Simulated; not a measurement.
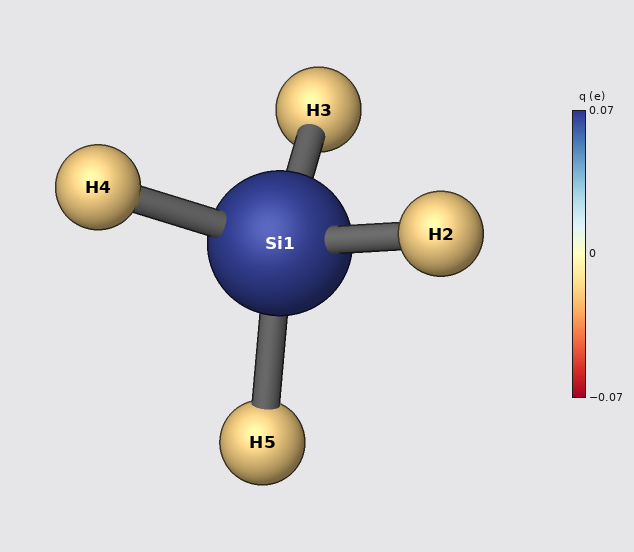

Atoms are coloured by their Mulliken charges. The geometry was computed by an optimisation with PBE0-D4/def2-TZVP. Level of theory: RKS PBE0-D4/def2-TZVP.

List the Mulliken charges.

```tsv
atom	value (e)
Si1	0.07
H2	−0.02
H3	−0.02
H4	−0.02
H5	−0.02
```

Mulliken values depend strongly on the basis set and can even reverse the polarity of a bond.

Run time: the PBE0-D4/def2-TZVP vibrational analysis behind this (5 atoms in its input) needed 10 s (wall time) on 4 threads of Intel Xeon at 2.5 GHz. The host was shared with other jobs. The program was a development build.
